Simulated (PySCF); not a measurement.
# C2H5O2S− (SMILES [CH2-]S(C)(=O)=O) at 6 levels

Aim: a comparison of 6 runs (HF/STO-3G, HF/3-21G, B3LYP/6-31G*, B2PLYP/def2-SVP, PBE0/def2-SVP, MP2/aug-cc-pVDZ) of C2H5O2S−. The job is set up through a Python script.

Program for the calculation: PySCF 2.14.0.

**1. The system as given**

The species is C2H5O2S− (10 atoms), meant as a singlet with charge -1. As SMILES, `[CH2-]S(C)(=O)=O`. The shape is that of a GFN2-xTB optimisation. This is one conformer, not always the lowest.

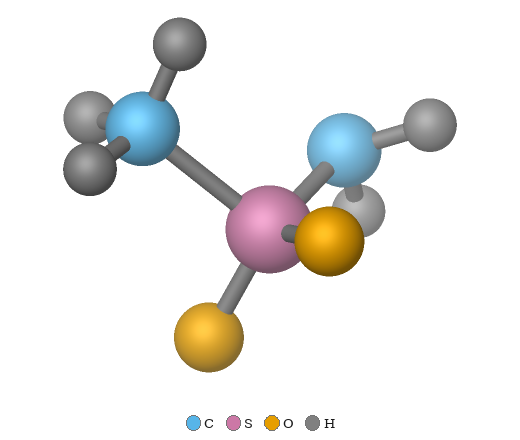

The structure, seen from a chosen angle (carbon blue, sulfur pink, oxygen amber, hydrogen grey).

**2. Energy and forces at HF/STO-3G (run 1)**

Input file job.py:

```python
from pyscf import gto

molecule = gto.M(
    atom='''
C   -1.205700   1.010060   0.082440
S    0.060830   0.125780  -0.665610
C    0.732910  -0.879970   0.746070
O   -0.390920  -0.908740  -1.610140
O    1.246870   0.894390  -1.089310
H   -0.904630   2.057630   0.066530
H   -2.089980   0.875220  -0.538520
H   -0.065420  -1.520220   1.098850
H    1.043390  -0.189020   1.519630
H    1.572640  -1.465140   0.390070
''',
    verbose=4,
    basis='sto-3g',
    max_memory=1860,
    charge=-1,
)

mf = molecule.RHF()
mf.conv_tol = 1e-10
mf.kernel()
if not mf.converged:
    mf = mf.newton().run(mf.mo_coeff, mf.mo_occ)

e_final = mf.e_tot
print('Final energy', e_final)
grad = mf.nuc_grad_method().kernel()
mf.analyze()
```

Started as:

```sh
$ OMP_NUM_THREADS=1 python job.py
```

Standard output:

```text
PySCF version 2.14.0

[... 69 lines left out ...]
Final energy -618.0129332577619
[... 21 lines left out ...]
MO #2   energy= -19.7784669102867  occ= 2
[... 7 lines left out ...]
MO #10  energy= -1.09969605859121  occ= 2
[... 7 lines left out ...]
MO #18  energy= -0.278375851824126 occ= 2
[... 7 lines left out ...]
MO #26  energy= 0.601950806559319  occ= 0
[... 7 lines left out ...]
MO #34  energy= 1.06985335352868   occ= 0
[... 48 lines left out ...]
WARN: System has nonzero charge -1; the dipole moment is origin-dependent.
Location of origin: [0. 0. 0.]

Dipole moment(X, Y, Z, Debye):  1.25232, -1.76013,  3.37322
```

Wall time 1.9 s (1 thread of Intel Xeon Platinum 8375C at 2.90GHz (Ice Lake), shared host); peak memory 0.12 GiB.

**3. Energy and gradient at HF/3-21G (run 2)**

Input file run.py:

```python
# [CH2-]S(C)(=O)=O
from pyscf import gto

system = gto.M(
    atom='''
C     -1.205700     1.010060     0.082440
S      0.060830     0.125780    -0.665610
C      0.732910    -0.879970     0.746070
O     -0.390920    -0.908740    -1.610140
O      1.246870     0.894390    -1.089310
H     -0.904630     2.057630     0.066530
H     -2.089980     0.875220    -0.538520
H     -0.065420    -1.520220     1.098850
H      1.043390    -0.189020     1.519630
H      1.572640    -1.465140     0.390070
''',
    verbose=4,
    basis='3-21g',
    max_memory=1860,
    spin=0,
    charge=-1,
)

mf = system.RHF()
mf.conv_tol = 1e-10
mf.kernel()
if not mf.converged:
    mf = mf.newton().run(mf.mo_coeff, mf.mo_occ)

energy = mf.e_tot
print('Final energy', energy)
grad = mf.nuc_grad_method().kernel()
mf.analyze()
```

Started as:

```sh
$ OMP_NUM_THREADS=1 python run.py
```

Standard output:

```text
PySCF version 2.14.0

[... 86 lines left out ...]
Two-electron Coulomb Energy =          556.271235074288029
[... 13 lines left out ...]
MO #11  energy= -1.1128685466725   occ= 2
[... 11 lines left out ...]
MO #23  energy= -0.228045891138222 occ= 2
[... 11 lines left out ...]
MO #35  energy= 0.868397532091568  occ= 0
[... 11 lines left out ...]
MO #47  energy= 1.53803566550732   occ= 0
[... 11 lines left out ...]
MO #59  energy= 3.73325199235495   occ= 0
[... 73 lines left out ...]
WARN: System has nonzero charge -1; the dipole moment is origin-dependent.
Location of origin: [0. 0. 0.]

Dipole moment(X, Y, Z, Debye):  0.61718, -1.31840,  4.12021
```

It took 2.1 s on 1 thread of Intel Xeon Platinum 8375C at 2.90GHz (Ice Lake), shared host; peak memory 0.13 GiB.

Runs 3 to 5 aren't shown in full; the table further down has their settings and results.

**4. Energy and forces at MP2/aug-cc-pVDZ (run 6)**

Input file calc.py:

```python
# [CH2-]S(C)(=O)=O
from pyscf import gto, mp

mol = gto.Mole()
mol.atom = '''
C     -2.278443     1.908737     0.155789
S      0.114952     0.237690    -1.257821
C      1.384999    -1.662902     1.409868
O     -0.738732    -1.717270    -3.042724
O      2.356243     1.690152    -2.058498
H     -1.709503     3.888357     0.125723
H     -3.949490     1.653926    -1.017655
H     -0.123626    -2.872799     2.076526
H      1.971721    -0.357196     2.871685
H      2.971859    -2.768713     0.737125
'''
mol.basis = 'aug-cc-pvdz'
mol.charge = -1
mol.unit = 'bohr'
mol.max_memory = 1860
mol.verbose = 4
mol.build()

mf = mol.RHF()
mf.conv_tol = 1e-10
mf.kernel()
if not mf.converged:
    mf = mf.newton().run(mf.mo_coeff, mf.mo_occ)

pt = mp.MP2(mf, frozen=9).run()
etot = pt.e_tot
print('E = %.10f Eh' % etot)
grad = pt.nuc_grad_method().kernel()
dip = mf.dip_moment()
pop, q = mf.mulliken_pop()
```

Started as:

```sh
$ OMP_NUM_THREADS=1 python calc.py
```

Standard output:

```text
PySCF version 2.14.0

[... 70 lines left out ...]
converged SCF energy = -625.825810371173
[... 18 lines left out ...]
WARN: System has nonzero charge -1; the dipole moment is origin-dependent.
[... 2 lines left out ...]
Dipole moment(X, Y, Z, Debye):  0.84969, -1.58542,  4.17370
[... 175 lines left out ...]
charge of    9H =     -0.06583
```

It took 94 s on 1 thread of Intel Xeon Platinum 8375C at 2.90GHz (Ice Lake), shared host; peak memory 1.9 GiB.

**5. Overview of the runs**

```csv
run,level,integration grid,task,energy (Eh),HOMO energy (eV),LUMO energy (eV),HOMO–LUMO gap (eV),wall time
1,HF/STO-3G,–,gradient,-618.012933,1.10,16.38,15.28,1.9 s
2,HF/3-21G,–,gradient,-622.382586,-3.01,11.62,14.63,2.1 s
3,B3LYP/6-31G* (spherical functions),5,gradient,-627.769199,0.31,7.45,7.14,30 s
4,B2PLYP/def2-SVP,5,energy,-627.102973,-1.31,7.48,8.79,19 s
5,PBE0/def2-SVP,5,gradient,-627.086552,-0.20,6.59,6.79,31 s
6,MP2/aug-cc-pVDZ,–,gradient,-626.697952,-3.59,3.87,7.46,94 s
```

**6. Summary of results**

| quantity | value |
| --- | --- |
| run 6: total energy | -626.69795 Eh |
| run 6: HOMO energy (Hartree–Fock orbitals) | -3.59 eV |
| run 6: LUMO energy (Hartree–Fock orbitals) | 3.87 eV |
| run 6: HOMO–LUMO gap (to an unbound level, set by the basis) | 7.46 eV |
| run 6: correlation energy (9 core orbitals frozen) | -872.1 mEh |
| run 6: largest force on an atom | 3.095 eV/Å |

What this shows: Over runs 1, 2, 3, 4, 5 the HOMO–LUMO gap runs from 6.79 eV (PBE0/def2-SVP) to 15.28 eV (HF/STO-3G). The two ends differ in method and basis. The empty levels of an anion lie above zero and hang on the basis. Totals of different functionals can't be ranked against each other. In runs 1, 3 the HOMO lies above zero, so the outermost electron may be held by the basis alone. In run 1 the basis is minimal, so the values are rough. All runs together took 3 min, the longest 94 s.
